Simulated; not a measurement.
# Geometry relaxation of C3H8As (part 1 of 2)

C3H8As, multiplicity 2, computed with B3LYP/def2-SVP, UKS.

Figures and captions count atoms from 1; the log counts them from 0 in places.

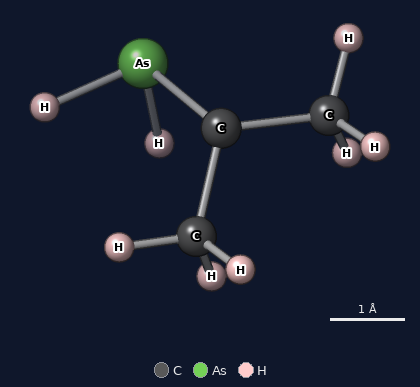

Fig. 1: The input geometry (ball-and-stick view, seen at a tilt). Bond lengths as drawn: As–C 2.00 Å, As–H 1.53 Å, C–C 1.52 Å and C–H 1.09 to 1.10 Å.

Input
```yaml
crystal:
  periodic: [false, false, false]
  atoms:
    - {symbol: C, position_ang: [-0.717890, 0.539940, -1.081360]}
    - {symbol: C, position_ang: [0.054860, -0.041520, 0.091200]}
    - {symbol: C, position_ang: [1.484990, 0.483340, 0.094820]}
    - {symbol: As, position_ang: [-0.758180, 0.464170, 1.848200]}
    - {symbol: H, position_ang: [-0.738750, 1.631540, -1.046800]}
    - {symbol: H, position_ang: [-0.245750, 0.243470, -2.026510]}
    - {symbol: H, position_ang: [-1.750400, 0.183790, -1.098030]}
    - {symbol: H, position_ang: [2.061280, 0.083870, 0.933440]}
    - {symbol: H, position_ang: [1.513620, 1.574770, 0.153010]}
    - {symbol: H, position_ang: [1.993890, 0.187820, -0.829660]}
    - {symbol: H, position_ang: [-0.937310, 1.940600, 1.510000]}
    - {symbol: H, position_ang: [-2.193680, 0.141230, 1.446500]}
basis:
  gaussian:
    orbitals: def2-SVP
total_charge: 0
magnetization:
  spin_polarized: true
  initial_magnetization: 1
hamiltonian:
  xc: {name: B3LYP}
relax: {}
```

Hardware: 8 threads of Arm Neoverse V1, 24 GiB of memory available, shared host.

Launched with:
```bash
dft run job.yaml --threads 8 --pin off --max-ram 17400MiB --events-out events.jsonl --progress --plain --runs-dir runs
```

Log
```
The last accepted step is kept in runs//last_step.txt (removed where the run ends without a failure and the disk answers)
Functional definition: B3LYP
  name "B3LYP"
  parameter a0 = 0.2
  parameter ax = 0.72
  parameter ac = 0.81
  exchange = (1 - a0 - ax)*slater_x + ax*b88_x + a0*exact_x
  correlation = (1 - ac)*vwn_rpa_c + ac*lyp_c
1272 factors; integrals over basis functions are off by at most 3.4e-4 eV
mean field evaluation 1: about -64064.5887 eV, gradient 3.9e1 eV
mean field evaluation 2: about -64058.3963 eV, gradient 5.0e1 eV
mean field evaluation 4: about -64072.1416 eV, gradient 3.0e0 eV
mean field evaluation 8: about -64072.1995 eV, gradient 1.3e-1 eV
mean field evaluation 16: about -64072.1996 eV, gradient 2.1e-4 eV
mean field -64072.19962531 eV, -2354.6099065333 hartree, gradient 4.0e-5 eV, S^2 0.753946; 0 other end points of the search recorded, 0 dependent functions left out
the calculation of the forces begins
reference -64072.19985400 eV, -2354.6099149375 hartree; 30, 29 occupied and 84, 85 virtual orbitals, 1272 factors
relax step   1: F+E_penalty+E_count = -64072.19962531 eV  Δ(F+E_penalty+E_count) = +0.000e0 eV  max|allowed force component| = 2.886e0 eV/Å  Δτ_max = 0.0000 Å  (31 SCF iters, accepted)
these checks for a lower state are left out or cut short: starts, cluster_reference, orbital_swaps, neighbouring_geometries, increment
1272 factors; integrals over basis functions are off by at most 3.7e-4 eV
mean field -64072.47462166 eV, -2354.6200124630 hartree, gradient 1.2e-5 eV, S^2 0.755047; 0 other end points of the search recorded, 0 dependent functions left out
[... from here on the field's lines of each further geometry are left out, up to the last ...]
relax step   2: F+E_penalty+E_count = -64072.47462166 eV  Δ(F+E_penalty+E_count) = -2.750e-1 eV  max|allowed force component| = 8.336e-1 eV/Å  Δτ_max = 0.1946 Å  (32 SCF iters, accepted)
relax step   3: F+E_penalty+E_count = -64072.56026491 eV  Δ(F+E_penalty+E_count) = -8.564e-2 eV  max|allowed force component| = 6.466e-1 eV/Å  Δτ_max = 0.1266 Å  (30 SCF iters, accepted)
relax step   4: F+E_penalty+E_count = -64072.52169827 eV  Δ(F+E_penalty+E_count) = +3.857e-2 eV  max|allowed force component| = 1.817e0 eV/Å  Δτ_max = 0.1986 Å  (31 SCF iters, rejected (line search))
relax step   5: F+E_penalty+E_count = -64072.62439694 eV  Δ(F+E_penalty+E_count) = -6.413e-2 eV  max|allowed force component| = 1.660e-1 eV/Å  Δτ_max = 0.0946 Å  (30 SCF iters, accepted)
relax step   6: F+E_penalty+E_count = -64072.65250451 eV  Δ(F+E_penalty+E_count) = -2.811e-2 eV  max|allowed force component| = 8.271e-2 eV/Å  Δτ_max = 0.0997 Å  (29 SCF iters, accepted)
relax step   7: F+E_penalty+E_count = -64072.66988751 eV  Δ(F+E_penalty+E_count) = -1.738e-2 eV  max|allowed force component| = 2.140e-2 eV/Å  Δτ_max = 0.1279 Å  (31 SCF iters, accepted)
relax step   8: F+E_penalty+E_count = -64072.67143592 eV  Δ(F+E_penalty+E_count) = -1.548e-3 eV  max|allowed force component| = 7.197e-2 eV/Å  Δτ_max = 0.0683 Å  (28 SCF iters, accepted)
relax step   9: F+E_penalty+E_count = -64072.67216167 eV  Δ(F+E_penalty+E_count) = -7.258e-4 eV  max|allowed force component| = 3.329e-2 eV/Å  Δτ_max = 0.0196 Å  (27 SCF iters, accepted)
relax step  10: F+E_penalty+E_count = -64072.67320538 eV  Δ(F+E_penalty+E_count) = -1.044e-3 eV  max|allowed force component| = 1.195e-2 eV/Å  Δτ_max = 0.0438 Å  (29 SCF iters, accepted)
relax step  11: F+E_penalty+E_count = -64072.67359520 eV  Δ(F+E_penalty+E_count) = -3.898e-4 eV  max|allowed force component| = 5.082e-2 eV/Å  Δτ_max = 0.0757 Å  (28 SCF iters, accepted)
relax step  12: F+E_penalty+E_count = -64072.67377282 eV  Δ(F+E_penalty+E_count) = -1.776e-4 eV  max|allowed force component| = 3.219e-2 eV/Å  Δτ_max = 0.0076 Å  (27 SCF iters, accepted)
relax step  13: F+E_penalty+E_count = -64072.67395045 eV  Δ(F+E_penalty+E_count) = -1.776e-4 eV  max|allowed force component| = 3.934e-3 eV/Å  Δτ_max = 0.0176 Å  (27 SCF iters, accepted)
relax step  14: F+E_penalty+E_count = -64072.67399970 eV  Δ(F+E_penalty+E_count) = -4.925e-5 eV  max|allowed force component| = 6.179e-3 eV/Å  Δτ_max = 0.0220 Å  (27 SCF iters, accepted)
relax step  15: F+E_penalty+E_count = -64072.67403327 eV  Δ(F+E_penalty+E_count) = -3.357e-5 eV  max|allowed force component| = 7.396e-3 eV/Å  Δτ_max = 0.0276 Å  (29 SCF iters, accepted)
the calculation of the forces begins
reference -64072.67428622 eV, -2354.6273500003 hartree; 30, 29 occupied and 84, 85 virtual orbitals, 1272 factors
relax step  16: F+E_penalty+E_count = -64072.67405115 eV  Δ(F+E_penalty+E_count) = -1.788e-5 eV  max|allowed force component| = 7.661e-3 eV/Å  Δτ_max = 0.0128 Å  (27 SCF iters, accepted)
1272 factors; integrals over basis functions are off by at most 3.8e-4 eV
mean field evaluation 128: about -64072.6741 eV, gradient 1.8e-4 eV
```

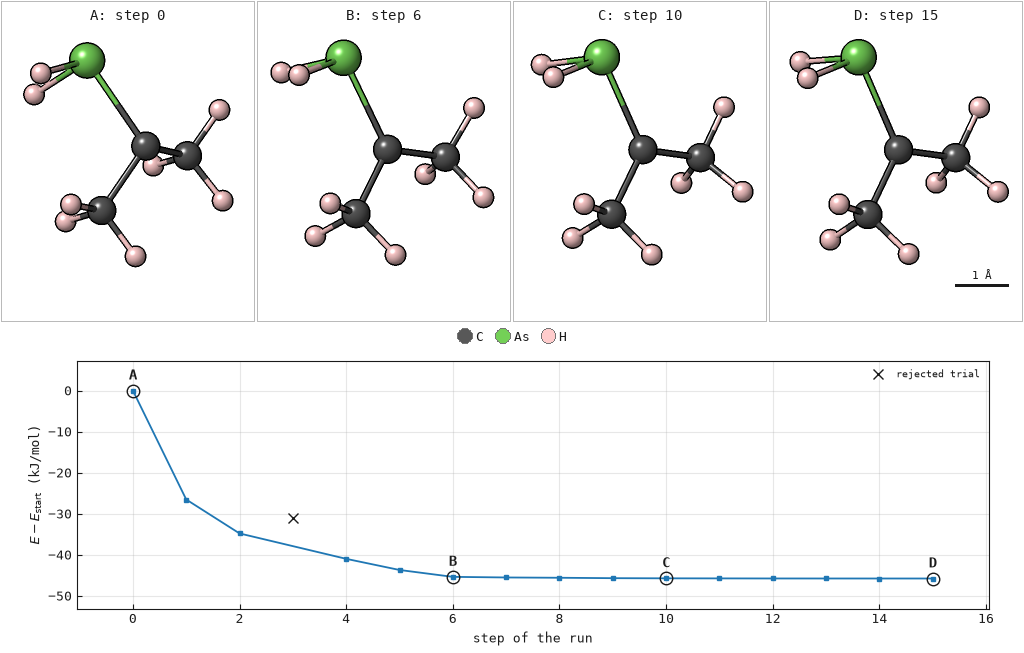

Fig. 2: Frames of the relaxation (ball-and-stick view, seen at a tilt) above the curves, on which the letters mark them (the first geometry is step 0 here and step 1 in the log).

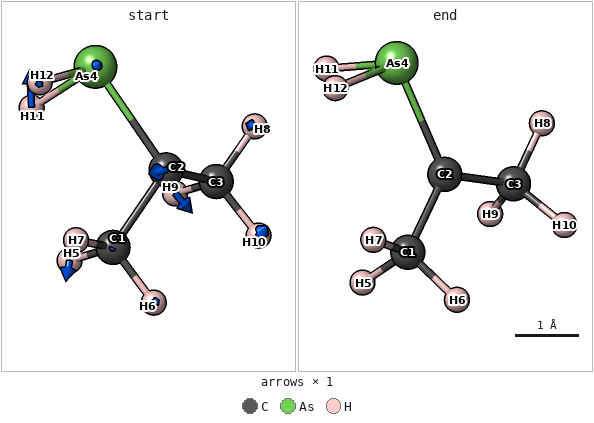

Fig. 3: Before (left) and after (right) the relaxation, at one scale (ball-and-stick view, seen at a tilt). The blue arrows give the displacements, at true length. The atom that moves furthest after the best rigid fit is H11 (0.63 Å). By element the largest moves are H 0.63 Å, C 0.45 Å, As 0.19 Å. Among the contacts that change: C2–As4 2.001 → 1.946 Å, C1–C2 1.520 → 1.496 Å, As4–H11 1.525 → 1.546 Å, C1–H5 1.092 → 1.112 Å. Among the angles that change: C1–C2–As4 112.0° → 123.1°, C3–C2–As4 107.0° → 117.8°, C1–C2–C3 110.3° → 118.4°. Over 15 geometry steps the energy falls by 45.8 kJ/mol. Largest force component: 2.9 eV/Å at the start, 0.0077 eV/Å at the end. The line search rejected the trial step at point 3 (counted from 0) and went back. (Atoms are counted from 1 in the order of the input.)

```
mean field -64072.67405115 eV, -2354.6273413616 hartree, gradient 1.1e-5 eV, S^2 0.755764; 1 other end points of the search recorded, 0 dependent functions left out
the calculation of the forces begins
reference -64072.67428622 eV, -2354.6273500003 hartree; 30, 29 occupied and 84, 85 virtual orbitals, 1272 factors
Total energy: -64072.67428622 eV, -2354.6273500003 hartree
Atom 0 at    -0.729657     0.586901    -1.152547 Å, force     0.000947    -0.001044     0.000949 eV/Å
Atom 1 at     0.035969     0.404818     0.119753 Å, force     0.004755     0.005173    -0.003124 eV/Å
Atom 2 at     1.527421     0.532403     0.077310 Å, force    -0.001879    -0.005220    -0.003736 eV/Å
Atom 3 at    -0.816547     0.288530     1.865275 Å, force    -0.007661     0.003434    -0.000615 eV/Å
Atom 4 at    -0.835364     1.663528    -1.407850 Å, force     0.000107    -0.002645     0.001642 eV/Å
Atom 5 at    -0.209190     0.116119    -2.007246 Å, force    -0.001565     0.000714     0.002075 eV/Å
Atom 6 at    -1.749172     0.174779    -1.100757 Å, force     0.000893     0.000330    -0.001052 eV/Å
Atom 7 at     2.009103     0.260956     1.029729 Å, force     0.000858    -0.001314     0.005911 eV/Å
Atom 8 at     1.839979     1.570900    -0.161694 Å, force    -0.000007     0.005762    -0.000313 eV/Å
Atom 9 at     1.963250    -0.104868    -0.715853 Å, force    -0.000311    -0.000057    -0.002465 eV/Å
Atom 10 at    -1.021821     1.801590     2.107831 Å, force     0.001246    -0.007153    -0.003716 eV/Å
Atom 11 at    -2.247293     0.137365     1.340858 Å, force     0.002618     0.002020     0.004445 eV/Å
Dipole moment:     0.054238     0.077111    -0.205749 e Å
```

Trajectory as extended XYZ (Å, eV, eV/Å), 16 frames, from step=1 to step=16
```
12
Properties=species:S:1:pos:R:3:forces:R:3 step=1 energy=-64072.19963
C    -0.7179    0.5399   -1.0814    0.1026  -1.5152  -0.0078
C     0.0549   -0.0415    0.0912    0.0104   2.8862   0.1977
C     1.4850    0.4833    0.0948   -0.1563  -1.4633  -0.1146
As   -0.7582    0.4642    1.8482   -0.0286  -0.9775   0.3931
H    -0.7388    1.6315   -1.0468    0.0652   0.4366   0.1153
H    -0.2457    0.2435   -2.0265    0.0755   0.0162  -0.3217
H    -1.7504    0.1838   -1.0980   -0.3259  -0.0185  -0.0786
H     2.0613    0.0839    0.9334    0.2333  -0.0348   0.2305
H     1.5136    1.5748    0.1530   -0.0920   0.4447   0.0097
H     1.9939    0.1878   -0.8297    0.2325   0.0218  -0.2494
H    -0.9373    1.9406    1.5100    0.0160   0.1946  -0.2010
H    -2.1937    0.1412    1.4465   -0.1327   0.0094   0.0267
12
Properties=species:S:1:pos:R:3:forces:R:3 step=2 energy=-64072.47462
C    -0.7359    0.5366   -1.1166    0.3066  -0.2648   0.7773
C     0.0375    0.1474    0.1345    0.3218   0.0790  -0.3078
C     1.5245    0.4775    0.0927   -0.8336  -0.2084   0.1356
As   -0.7977    0.4198    1.9291    0.2862   0.0435  -0.7636
H    -0.7753    1.6389   -1.1191   -0.1536   0.2514  -0.2458
H    -0.2355    0.2191   -2.0464    0.0614  -0.0614   0.0274
H    -1.7692    0.1669   -1.1204   -0.0850  -0.0459  -0.0019
H     2.0865    0.0612    0.9397    0.0421  -0.0397   0.0651
H     1.5983    1.5778    0.1467    0.3148   0.2168  -0.0139
H     2.0056    0.1621   -0.8465   -0.0334  -0.0594  -0.0539
H    -0.9446    1.9012    1.5255   -0.1668   0.1232   0.3992
H    -2.2275    0.1243    1.4757   -0.0604  -0.0343  -0.0177
12
Properties=species:S:1:pos:R:3:forces:R:3 step=3 energy=-64072.56027
C    -0.7365    0.5375   -1.1205    0.2755  -0.1519   0.5652
C     0.0445    0.1844    0.1308    0.1690   0.2977  -0.1911
C     1.5348    0.4767    0.0879   -0.6466  -0.1100   0.0896
As   -0.8007    0.4389    1.9144    0.2159  -0.0187  -0.5055
H    -0.8208    1.6422   -1.1622   -0.1021   0.0587  -0.1620
H    -0.2206    0.2124   -2.0400    0.0306  -0.0360   0.0062
H    -1.7578    0.1298   -1.1233   -0.0294  -0.0174   0.0153
H     2.0885    0.0276    0.9259    0.0039  -0.0109   0.0385
H     1.6691    1.5762    0.1502    0.2011   0.0379  -0.0160
H     1.9968    0.1479   -0.8576   -0.0225  -0.0384  -0.0274
H    -1.0032    1.9453    1.6287   -0.0980  -0.0212   0.2060
H    -2.2274    0.1141    1.4605    0.0026   0.0101  -0.0188
12
Properties=species:S:1:pos:R:3:forces:R:3 step=4 energy=-64072.52170 accepted=F
C    -0.7462    0.5730   -1.0794   -0.0939  -0.0388  -0.8649
C     0.0589    0.3824    0.1348    0.1311  -0.2571  -0.6774
C     1.5233    0.5114    0.0961    0.7064  -0.0536  -0.2279
As   -0.7703    0.3705    1.7925   -0.6468   0.0704   1.8173
H    -0.9314    1.6478   -1.2832    0.0116   0.1013  -0.0441
H    -0.2172    0.1684   -1.9608   -0.0951   0.0409  -0.1483
H    -1.7409    0.1036   -1.0174    0.0400  -0.0276  -0.0176
H     2.0198    0.0666    0.9736   -0.0045  -0.0340  -0.0083
H     1.8482    1.5714    0.0658    0.0360   0.1131  -0.0570
H     1.9284    0.0363   -0.8161    0.1341   0.0239   0.0281
H    -1.0202    1.8940    1.8000   -0.1058   0.0848   0.2175
H    -2.1856    0.1077    1.2890   -0.1130  -0.0234  -0.0175
```

Cost: the run behind this (12 atoms in its input) needed 26 s (wall time) on 8 threads of Arm Neoverse V1. The machine was shared, so the time is rough. The program was a development build.
